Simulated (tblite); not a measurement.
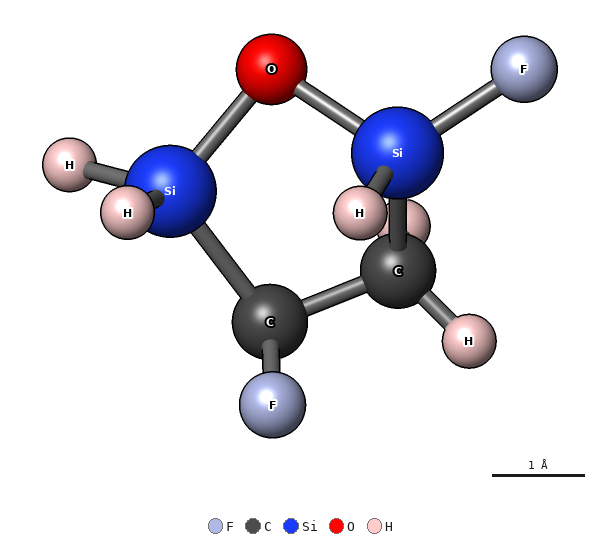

**Figure 1.** The input geometry (ball-and-stick view, seen at a tilt). Bond lengths as drawn: C–C 1.51 Å, C–F 1.38 Å, C–H 1.10 Å, C–Si 1.86 to 1.88 Å, F–Si 1.66 Å, H–Si 1.45 to 1.48 Å and O–Si 1.73 Å.

C2H5F2OSi2: geometry relaxation (part 1 of 4)

The run: geometry relaxation of C2H5F2OSi2, multiplicity 2. Method and program: GFN2-xTB geometry optimisation, gas phase (tblite 0.8.0).

It belongs to a series of runs on one base structure; here: H removed from sp3 C.

### Input file
```
{"job": {"kind": "relax", "xc": "GFN2-xTB", "basis": "xTB"}, "charge": 0, "multiplicity": 2}
F      0.919600     0.108600    -1.887800
C      0.546000    -0.823500    -0.939700
C     -0.936400    -0.639500    -0.713000
Si    -0.944100     0.815800     0.450300
F     -2.444600     1.253000     1.009400
O      0.067800     0.145900     1.688200
Si     1.388600    -0.308500     0.661900
H     -1.289300    -1.540700    -0.194200
H     -1.485700    -0.450000    -1.649700
H     -0.173500     1.872100    -0.166400
H      2.155500     0.935500     0.460900
H      2.197200    -1.369300     1.254100
```

The first line tells a small driver script what to run in tblite; the rest is the geometry in Å.

Command:
```bash
OMP_NUM_THREADS=1 python <driver script> task.json out
```

### Output
```
step      E/eV     max force
  0    -649.44721    2.912
  1    -649.73473    1.762
  2    -649.86356    0.852
  3    -649.90728    0.785
  4    -650.02385    0.799
  5    -650.05678    0.656
  6    -650.12407    0.646
  7    -650.16416    0.685
  8    -650.22609    0.641
  9    -650.28114    0.662
 10    -650.34032    0.568
 11    -650.38817    0.708
 12    -650.44223    0.748
 13    -650.49466    0.552
 14    -650.52996    0.368
 15    -650.55439    0.416
 16    -650.57772    0.501
 17    -650.59414    0.643
 18    -650.62068    0.365
 19    -650.64956    0.435
 20    -650.67172    0.410
 21    -650.69277    0.391
 22    -650.70667    0.302
 23    -650.71659    0.240
 24    -650.72312    0.230
 25    -650.72989    0.273
 26    -650.73715    0.279
 27    -650.74308    0.220
 28    -650.74828    0.251
 29    -650.75316    0.205
 30    -650.75902    0.200
 31    -650.76370    0.195
 32    -650.76888    0.176
 33    -650.77412    0.206
 34    -650.78041    0.215
 35    -650.78599    0.219
 36    -650.79076    0.182
 37    -650.79505    0.180
 38    -650.79950    0.221
 39    -650.80338    0.190
 40    -650.80703    0.181
 41    -650.81089    0.173
 42    -650.81634    0.281
 43    -650.82137    0.261
 44    -650.82440    0.151
 45    -650.82612    0.104
 46    -650.82747    0.091
 47    -650.82900    0.084
 48    -650.83063    0.115
 49    -650.83292    0.151
 50    -650.83607    0.194
 51    -650.83950    0.160
 52    -650.84209    0.089
 53    -650.84303    0.060
 54    -650.84330    0.055
 55    -650.84366    0.054
 56    -650.84418    0.059
 57    -650.84480    0.056
 58    -650.84532    0.053
 59    -650.84569    0.054
 60    -650.84598    0.049
 61    -650.84611    0.029
 62    -650.84617    0.019
 63    -650.84622    0.017
 64    -650.84629    0.021
 65    -650.84637    0.021
 66    -650.84643    0.014
 67    -650.84646    0.015
 68    -650.84649    0.015
 69    -650.84653    0.018
 70    -650.84657    0.020
 71    -650.84659    0.011
 72    -650.84660    0.006
```

### Trajectory as extended XYZ (Å, eV, eV/Å), 66 of the 73 frames kept, from step=0 to step=72
```
12
Properties=species:S:1:pos:R:3:forces:R:3 step=0 energy=-649.44721
F     0.9196    0.1086   -1.8878    0.3070  -0.3230  -0.5980
C     0.5460   -0.8235   -0.9397   -1.0760   1.1460   0.1440
C    -0.9364   -0.6395   -0.7130    0.0820  -1.1960  -0.8620
Si   -0.9441    0.8158    0.4503   -0.4570   0.2530   2.4640
F    -2.4446    1.2530    1.0094    1.5160  -0.4350  -0.3850
O     0.0678    0.1459    1.6882   -0.0370   0.5040  -2.8680
Si    1.3886   -0.3085    0.6619    0.6960  -0.1390   1.7740
H    -1.2893   -1.5407   -0.1942   -0.2400   0.2320  -0.2960
H    -1.4857   -0.4500   -1.6497    0.2130  -0.3330   0.3760
H    -0.1735    1.8721   -0.1664   -0.5090   0.4590   0.1000
H     2.1555    0.9355    0.4609   -0.1310  -0.2700   0.0230
H     2.1972   -1.3693    1.2541   -0.3660   0.1030   0.1270
12
Properties=species:S:1:pos:R:3:forces:R:3 step=1 energy=-649.73473
F     0.9240    0.1040   -1.8964    0.2330  -0.2650  -0.5260
C     0.5306   -0.8072   -0.9376   -0.3560   0.8910   0.4400
C    -0.9352   -0.6566   -0.7253    0.0230  -0.1620  -0.1070
Si   -0.9506    0.8194    0.4855    0.2080  -0.1120   0.8000
F    -2.4230    1.2468    1.0039    0.7250  -0.2080   0.0090
O     0.0673    0.1531    1.6473   -0.0270   0.3550  -1.7260
Si    1.3985   -0.3105    0.6872    0.3610  -0.0100   0.5920
H    -1.2927   -1.5374   -0.1984   -0.2830  -0.0720  -0.1830
H    -1.4826   -0.4547   -1.6444    0.0180  -0.2670   0.0490
H    -0.1807    1.8786   -0.1650   -0.6640   0.2380   0.2410
H     2.1537    0.9316    0.4612   -0.0670  -0.2170   0.0760
H     2.1920   -1.3679    1.2559   -0.1710  -0.1700   0.3370
12
Properties=species:S:1:pos:R:3:forces:R:3 step=2 energy=-649.86356
F     0.9310    0.0961   -1.9119    0.1260  -0.2880  -0.3410
C     0.5181   -0.7805   -0.9257    0.2820   0.5710   0.3490
C    -0.9344   -0.6644   -0.7306   -0.2020   0.2770   0.2480
Si   -0.9465    0.8172    0.5137    0.1310   0.0810  -0.8380
F    -2.3995    1.2401    1.0030   -0.0200  -0.0070   0.3500
O     0.0665    0.1639    1.5937    0.3710  -0.0570  -0.0260
Si    1.4100   -0.3111    0.7079    0.2890   0.0020  -0.3370
H    -1.3008   -1.5386   -0.2041   -0.2200  -0.1500  -0.1340
H    -1.4815   -0.4627   -1.6420   -0.0630  -0.1850  -0.1200
H    -0.1996    1.8862   -0.1584   -0.6800   0.1850   0.2620
H     2.1515    0.9251    0.4633    0.0530  -0.0920   0.1160
H     2.1864   -1.3720    1.2651   -0.0660  -0.3370   0.4700
12
Properties=species:S:1:pos:R:3:forces:R:3 step=3 energy=-649.90728
F     0.9344    0.0899   -1.9204    0.0920  -0.2870  -0.2860
C     0.5189   -0.7659   -0.9184    0.2570   0.4090   0.2080
C    -0.9373   -0.6633   -0.7291   -0.1510   0.2810   0.2070
Si   -0.9448    0.8187    0.5089    0.0110  -0.0020  -0.7850
F    -2.3939    1.2383    1.0077   -0.0780   0.0080   0.3750
O     0.0721    0.1654    1.5808    0.3470  -0.0620   0.1700
Si    1.4174   -0.3115    0.7087    0.2670  -0.0580  -0.3460
H    -1.3058   -1.5406   -0.2075   -0.1700  -0.1190  -0.1230
H    -1.4820   -0.4673   -1.6429   -0.0500  -0.1650  -0.1330
H    -0.2137    1.8909   -0.1532   -0.5760   0.3000   0.1690
H     2.1518    0.9224    0.4654    0.1390  -0.0050   0.1050
H     2.1840   -1.3777    1.2739   -0.0880  -0.3020   0.4390
12
Properties=species:S:1:pos:R:3:forces:R:3 step=4 energy=-650.02385
F     0.9492    0.0585   -1.9591   -0.0310  -0.3220  -0.0560
C     0.5258   -0.7043   -0.8907   -0.0170  -0.1640  -0.4480
C    -0.9501   -0.6536   -0.7207    0.0580  -0.0110  -0.1730
Si   -0.9436    0.8212    0.4761   -0.2190  -0.3560   0.1580
F    -2.3745    1.2315    1.0356   -0.1080  -0.0100   0.3770
O     0.1016    0.1699    1.5399   -0.0320   0.1260   0.3260
Si    1.4526   -0.3169    0.7050    0.1140  -0.2040  -0.0870
H    -1.3274   -1.5500   -0.2237    0.0760   0.0900  -0.1010
H    -1.4841   -0.4887   -1.6496    0.0570  -0.0740  -0.1040
H    -0.2790    1.9224   -0.1328   -0.1690   0.7570  -0.1920
H     2.1600    0.9148    0.4759    0.4600   0.2700   0.0570
H     2.1708   -1.4055    1.3179   -0.1900  -0.1020   0.2430
12
Properties=species:S:1:pos:R:3:forces:R:3 step=6 energy=-650.12407
F     0.9633    0.0015   -2.0074   -0.0150  -0.1870  -0.1720
C     0.5298   -0.6553   -0.8923   -0.0570  -0.6050  -0.2190
C    -0.9574   -0.6490   -0.7291    0.2460  -0.1540  -0.3200
Si   -0.9523    0.8082    0.4602    0.0410   0.4870   0.4230
F    -2.3594    1.2217    1.0936    0.0130  -0.1300   0.2830
O     0.1293    0.1855    1.5141   -0.0550   0.1040   0.1270
Si    1.4945   -0.3319    0.6962   -0.2160   0.1860  -0.0290
H    -1.3429   -1.5526   -0.2485    0.2400   0.0930  -0.0240
H    -1.4818   -0.5158   -1.6652    0.0430   0.0860  -0.1900
H    -0.3666    2.0059   -0.1217   -0.3460   0.0600   0.0330
H     2.2031    0.9227    0.4923    0.3720  -0.0780   0.0970
H     2.1416   -1.4416    1.3820   -0.2670   0.1380  -0.0080
12
Properties=species:S:1:pos:R:3:forces:R:3 step=7 energy=-650.16416
F     0.9685   -0.0271   -2.0306   -0.0030  -0.1720  -0.1760
C     0.5310   -0.6484   -0.8996    0.0340  -0.6170  -0.0730
C    -0.9553   -0.6495   -0.7392    0.2400  -0.0050  -0.1900
Si   -0.9554    0.8105    0.4617    0.1140   0.5860   0.3360
F    -2.3542    1.2152    1.1251    0.0600  -0.1780   0.2380
O     0.1392    0.1945    1.5086   -0.0550   0.1100  -0.0270
Si    1.5076   -0.3352    0.6906   -0.2940   0.2830  -0.0190
H    -1.3440   -1.5515   -0.2596    0.2610   0.0710   0.0130
H    -1.4799   -0.5254   -1.6762    0.0480   0.1410  -0.1950
H    -0.4102    2.0448   -0.1173   -0.3750  -0.2180   0.1190
H     2.2305    0.9258    0.5012    0.2700  -0.2660   0.1060
H     2.1236   -1.4543    1.4093   -0.3010   0.2650  -0.1310
12
Properties=species:S:1:pos:R:3:forces:R:3 step=8 energy=-650.22609
F     0.9751   -0.0742   -2.0669    0.0290  -0.1800  -0.1190
C     0.5346   -0.6557   -0.9154    0.1870  -0.4720   0.1030
C    -0.9464   -0.6483   -0.7578    0.1180   0.2490   0.0560
Si   -0.9587    0.8233    0.4716    0.1090   0.4770   0.0760
F    -2.3473    1.2018    1.1782    0.1270  -0.2340   0.1680
O     0.1510    0.2110    1.5042   -0.0380   0.1360  -0.2480
Si    1.5190   -0.3348    0.6807   -0.3080   0.3180   0.0030
H    -1.3383   -1.5477   -0.2752    0.2500   0.0810   0.0530
H    -1.4755   -0.5356   -1.6972    0.1070   0.1980  -0.1010
H    -0.4807    2.0995   -0.1102   -0.3440  -0.5010   0.2050
H     2.2790    0.9254    0.5167    0.0900  -0.4940   0.0980
H     2.0893   -1.4655    1.4453   -0.3260   0.4230  -0.2930
12
Properties=species:S:1:pos:R:3:forces:R:3 step=9 energy=-650.28114
F     0.9794   -0.1143   -2.0947    0.0780  -0.1980  -0.0440
C     0.5410   -0.6781   -0.9309    0.2210  -0.2210   0.2010
C    -0.9355   -0.6428   -0.7729    0.0030   0.3580   0.2180
Si   -0.9608    0.8413    0.4842    0.0190   0.2060  -0.1840
F    -2.3416    1.1868    1.2235    0.1470  -0.2510   0.1260
O     0.1568    0.2270    1.5016    0.0010   0.1660  -0.3560
Si    1.5191   -0.3285    0.6725   -0.2190   0.2500   0.0000
H    -1.3260   -1.5414   -0.2854    0.1910   0.1280   0.0690
H    -1.4691   -0.5378   -1.7159    0.1770   0.2200   0.0360
H    -0.5387    2.1336   -0.1033   -0.2600  -0.5430   0.2170
H     2.3212    0.9168    0.5304   -0.0510  -0.5770   0.0740
H     2.0554   -1.4634    1.4649   -0.3080   0.4640  -0.3570
12
Properties=species:S:1:pos:R:3:forces:R:3 step=10 energy=-650.34032
F     0.9851   -0.1598   -2.1232    0.1260  -0.2470   0.0950
C     0.5512   -0.7101   -0.9452    0.1370   0.1490   0.1950
C    -0.9227   -0.6308   -0.7856   -0.0410   0.3250   0.2850
Si   -0.9639    0.8643    0.4963   -0.1410  -0.1980  -0.3950
F    -2.3333    1.1656    1.2731    0.1310  -0.2480   0.0990
O     0.1616    0.2477    1.4937    0.0470   0.2070  -0.3350
Si    1.5129   -0.3166    0.6643   -0.0700   0.0970  -0.0530
H    -1.3075   -1.5309   -0.2941    0.0830   0.1850   0.0890
H    -1.4580   -0.5342   -1.7343    0.2410   0.2290   0.1820
H    -0.6022    2.1576   -0.0927   -0.1260  -0.3640   0.1420
H     2.3649    0.8960    0.5460   -0.1420  -0.5270   0.0300
H     2.0130   -1.4495    1.4757   -0.2440   0.3900  -0.3330
12
Properties=species:S:1:pos:R:3:forces:R:3 step=11 energy=-650.38817
F     0.9935   -0.2050   -2.1481    0.1320  -0.3030   0.2510
C     0.5612   -0.7289   -0.9518    0.0330   0.4200   0.0800
C    -0.9130   -0.6158   -0.7916   -0.0080   0.2120   0.2280
Si   -0.9696    0.8803    0.4987   -0.2850  -0.4990  -0.4140
F    -2.3216    1.1423    1.3181    0.1050  -0.2480   0.0710
O     0.1686    0.2697    1.4766    0.0470   0.2520  -0.2020
Si    1.5093   -0.3054    0.6571    0.0070  -0.0610  -0.1250
H    -1.2922   -1.5190   -0.3008   -0.0070   0.2100   0.1180
H    -1.4440   -0.5283   -1.7463    0.2570   0.2410   0.2530
H    -0.6625    2.1737   -0.0800   -0.0080  -0.1080   0.0170
H     2.3995    0.8683    0.5602   -0.1150  -0.3600  -0.0210
H     1.9720   -1.4327    1.4817   -0.1580   0.2440  -0.2560
12
Properties=species:S:1:pos:R:3:forces:R:3 step=12 energy=-650.44223
F     1.0082   -0.2689   -2.1778    0.1070  -0.3320   0.3990
C     0.5729   -0.7336   -0.9551   -0.0560   0.5590  -0.0850
C    -0.9024   -0.5950   -0.7951    0.0450   0.0450   0.0790
Si   -0.9822    0.8901    0.4921   -0.3850  -0.5790  -0.2750
F    -2.3022    1.1088    1.3764    0.0940  -0.2650   0.0060
O     0.1816    0.3017    1.4462    0.0010   0.3130  -0.0200
Si    1.5103   -0.2945    0.6463    0.0150  -0.2120  -0.1720
H    -1.2776   -1.5019   -0.3088   -0.0760   0.2020   0.1530
H    -1.4230   -0.5198   -1.7566    0.2170   0.2630   0.2490
H    -0.7432    2.1968   -0.0624    0.0750   0.0730  -0.0980
H     2.4402    0.8288    0.5779    0.0150  -0.1030  -0.0820
H     1.9188   -1.4132    1.4908   -0.0510   0.0370  -0.1520
12
Properties=species:S:1:pos:R:3:forces:R:3 step=13 energy=-650.49466
F     1.0272   -0.3463   -2.2043    0.0760  -0.2980   0.4230
C     0.5845   -0.7224   -0.9579   -0.1150   0.5090  -0.1790
C    -0.8910   -0.5718   -0.7974    0.0800  -0.1360  -0.1070
Si   -1.0029    0.8909    0.4784   -0.3370  -0.3040  -0.0110
F    -2.2772    1.0664    1.4401    0.0710  -0.2900  -0.0860
O     0.1973    0.3432    1.4089   -0.0530   0.3650   0.0920
Si    1.5135   -0.2872    0.6316   -0.0150  -0.2340  -0.1260
H    -1.2653   -1.4804   -0.3152   -0.1110   0.1480   0.1680
H    -1.3965   -0.5066   -1.7631    0.1000   0.2740   0.1360
H    -0.8335    2.2238   -0.0435    0.0890   0.0310  -0.1360
H     2.4847    0.7837    0.5958    0.1700   0.1250  -0.1360
H     1.8602   -1.3939    1.5006    0.0450  -0.1910  -0.0390
12
Properties=species:S:1:pos:R:3:forces:R:3 step=14 energy=-650.52996
F     1.0432   -0.4086   -2.2149    0.0930  -0.2210   0.2250
C     0.5913   -0.7031   -0.9611   -0.1310   0.3370  -0.0680
C    -0.8815   -0.5564   -0.7998    0.0520  -0.2050  -0.1850
Si   -1.0242    0.8869    0.4671   -0.1260   0.0260   0.1790
F    -2.2564    1.0284    1.4837   -0.0490  -0.2930  -0.0900
O     0.2079    0.3815    1.3803   -0.0270   0.3430   0.1020
Si    1.5149   -0.2852    0.6190   -0.0250  -0.0740  -0.0060
H    -1.2585   -1.4614   -0.3158   -0.1160   0.0650   0.1430
H    -1.3746   -0.4903   -1.7644   -0.0500   0.2460  -0.0490
H    -0.8978    2.2394   -0.0310    0.0680  -0.0700  -0.1410
H     2.5188    0.7504    0.6060    0.2200   0.1930  -0.1610
H     1.8180   -1.3822    1.5050    0.0920  -0.3470   0.0500
12
Properties=species:S:1:pos:R:3:forces:R:3 step=16 energy=-650.57772
F     1.0744   -0.5170   -2.2152    0.1700  -0.1170  -0.3330
C     0.5953   -0.6481   -0.9662   -0.0020  -0.0350   0.3980
C    -0.8673   -0.5419   -0.8105   -0.1810   0.0800  -0.0210
Si   -1.0614    0.8847    0.4597    0.3850   0.2270   0.1060
F    -2.2280    0.9496    1.5405   -0.4160  -0.2630   0.0940
O     0.2243    0.4627    1.3364    0.2080   0.1460   0.1070
Si    1.5178   -0.2838    0.6063   -0.0010   0.2840   0.2360
H    -1.2571   -1.4295   -0.3072   -0.0620  -0.0740  -0.0240
H    -1.3462   -0.4487   -1.7699   -0.2680   0.0900  -0.2990
H    -0.9893    2.2489   -0.0197   -0.0030  -0.0730  -0.1650
H     2.5781    0.7065    0.6095    0.1010   0.0680  -0.1570
H     1.7605   -1.3843    1.5102    0.0710  -0.3320   0.0560
12
Properties=species:S:1:pos:R:3:forces:R:3 step=17 energy=-650.59414
F     1.1046   -0.6231   -2.2376   -0.1810  -0.1060   0.4170
C     0.6015   -0.6042   -0.9680    0.2970  -0.1850  -0.3540
C    -0.8586   -0.5268   -0.8247   -0.2430   0.2880   0.0580
Si   -1.0840    0.8940    0.4581    0.3020   0.3760   0.4030
F    -2.2085    0.8783    1.6074   -0.1090  -0.2470  -0.2890
O     0.2482    0.5344    1.2974    0.2160   0.1050   0.0210
Si    1.5287   -0.2775    0.6002    0.1090   0.3020   0.5570
H    -1.2568   -1.4060   -0.3087    0.0020  -0.0880  -0.1590
H    -1.3281   -0.4211   -1.7886   -0.2910  -0.0030  -0.2450
H    -1.0923    2.2764   -0.0090   -0.0260  -0.3070  -0.0710
H     2.6434    0.6718    0.6160   -0.1130  -0.1190  -0.1540
H     1.7030   -1.3971    1.5315    0.0380  -0.0170  -0.1840
12
Properties=species:S:1:pos:R:3:forces:R:3 step=18 energy=-650.62068
F     1.0990   -0.6002   -2.2231   -0.0100  -0.1190   0.0130
C     0.5997   -0.6075   -0.9660    0.1000  -0.1450   0.1570
C    -0.8656   -0.5304   -0.8222   -0.1720   0.3160   0.0600
Si   -1.0737    0.8949    0.4655    0.2100   0.1490   0.1310
F    -2.2214    0.8851    1.5823   -0.1940  -0.2350  -0.1360
O     0.2458    0.5255    1.3110    0.2630   0.0840   0.1570
Si    1.5264   -0.2749    0.6113    0.0480   0.1770   0.2770
H    -1.2611   -1.4124   -0.3057    0.0100  -0.0310  -0.1900
H    -1.3400   -0.4207   -1.7884   -0.2030  -0.0190  -0.0950
H    -1.0584    2.2601   -0.0186   -0.0310  -0.0930  -0.1110
H     2.6267    0.6840    0.6057   -0.0410  -0.0680  -0.1230
H     1.7237   -1.4043    1.5224    0.0200  -0.0150  -0.1400
12
Properties=species:S:1:pos:R:3:forces:R:3 step=19 energy=-650.64956
F     1.1081   -0.6296   -2.2094    0.0390  -0.1110  -0.1210
C     0.6016   -0.5923   -0.9610   -0.0980  -0.1430   0.3990
C    -0.8720   -0.5200   -0.8248   -0.0370   0.3380   0.1130
Si   -1.0710    0.9019    0.4767    0.0970  -0.1890   0.0230
F    -2.2325    0.8474    1.5787   -0.1240  -0.1920  -0.1400
O     0.2588    0.5572    1.3138    0.1990   0.0670   0.2430
Si    1.5257   -0.2646    0.6269    0.0510   0.0420  -0.0190
H    -1.2648   -1.4059   -0.3033    0.0380   0.0710  -0.3160
H    -1.3480   -0.4001   -1.7970   -0.0870  -0.0820   0.1390
H    -1.0635    2.2446   -0.0295   -0.0530   0.1970  -0.1410
H     2.6376    0.6778    0.5912   -0.0260  -0.0520  -0.0750
H     1.7211   -1.4170    1.5117   -0.0010   0.0530  -0.1060
12
Properties=species:S:1:pos:R:3:forces:R:3 step=20 energy=-650.67172
F     1.1201   -0.6755   -2.1995   -0.0300  -0.0890   0.0310
C     0.6037   -0.5797   -0.9539   -0.1540  -0.1180   0.2940
C    -0.8752   -0.5009   -0.8272    0.0740   0.2460   0.1330
Si   -1.0715    0.9067    0.4887    0.0410  -0.2780   0.0030
F    -2.2398    0.7985    1.5836   -0.0130  -0.1470  -0.1940
O     0.2760    0.5985    1.3150    0.0920   0.0490   0.2210
Si    1.5257   -0.2526    0.6388    0.0640  -0.0370  -0.2070
H    -1.2646   -1.3934   -0.3073    0.0330   0.1300  -0.3870
H    -1.3520   -0.3776   -1.8043    0.0030  -0.1020   0.3010
H    -1.0862    2.2372   -0.0394   -0.0760   0.2910  -0.1030
H     2.6578    0.6626    0.5788   -0.0270  -0.0330  -0.0370
H     1.7071   -1.4246    1.5006   -0.0070   0.0880  -0.0550
12
Properties=species:S:1:pos:R:3:forces:R:3 step=21 energy=-650.69277
F     1.1310   -0.7277   -2.1858   -0.1200  -0.0510   0.2140
C     0.6048   -0.5733   -0.9440   -0.1440  -0.0610   0.0950
C    -0.8762   -0.4745   -0.8270    0.1660   0.0460   0.1030
Si   -1.0711    0.9088    0.5029    0.0290  -0.1410   0.0080
F    -2.2475    0.7420    1.5858    0.1040  -0.0940  -0.2420
O     0.2956    0.6446    1.3211   -0.0360  -0.0030   0.0950
Si    1.5253   -0.2386    0.6474    0.0600  -0.0710  -0.2980
H    -1.2616   -1.3762   -0.3195   -0.0190   0.1250  -0.3700
H    -1.3552   -0.3542   -1.8064    0.0720  -0.0620   0.3740
H    -1.1134    2.2330   -0.0513   -0.0900   0.2250   0.0030
H     2.6796    0.6431    0.5654   -0.0170   0.0060  -0.0060
H     1.6898   -1.4276    1.4853   -0.0030   0.0820   0.0230
```

Time and hardware: the GFN2-xTB geometry optimisation behind this (12 atoms in its input) took 0.38 s (wall time) on one thread of Arm Neoverse V2, with a peak memory of 0.18 GiB. The host was shared with other jobs.
